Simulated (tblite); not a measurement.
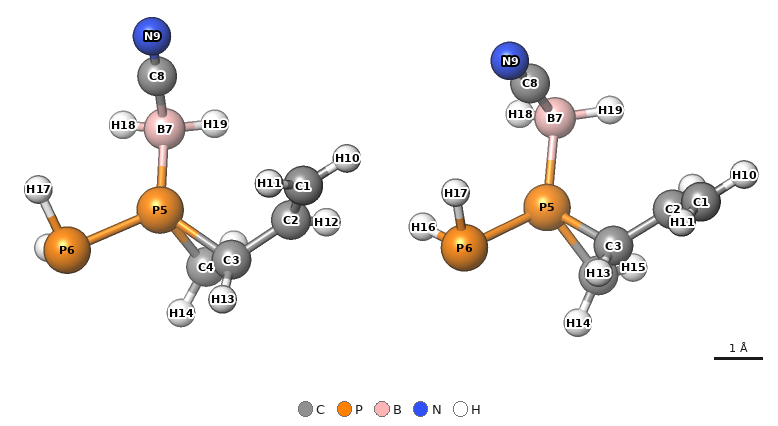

Two geometries of C5H10BNP2, drawn at one scale. One is the start of a relaxation, the other its converged end. Style: ball-and-stick. Shown at a tilt.

Computed with GFN2-xTB geometry optimisation, gas phase (tblite). 

Question: Which geometry has the lower energy?

Answer: The right one is the relaxed one. After 162 geometry steps the energy has fallen by 0.635 eV. The atom that moves furthest after the best rigid fit is H11 (0.99 Å). By element the largest moves are H 0.99 Å, N 0.83 Å, P 0.60 Å, B 0.48 Å, C 0.43 Å. Among the contacts that change: P5–B7 1.901 → 1.999 Å, C3–C4 1.456 → 1.515 Å, P6–H16 1.455 → 1.397 Å, P6–H17 1.448 → 1.395 Å. Among the angles between lasting bonds that change: C4–P5–B7 108.1° → 127.3°, C3–P5–P6 118.7° → 101.5°, P5–B7–C8 109.3° → 97.8°. Among other motions, torsion angles change about C2–C3 by about 55°. The run took 1.6 s on 1 thread of Arm Neoverse V1 (shared host).
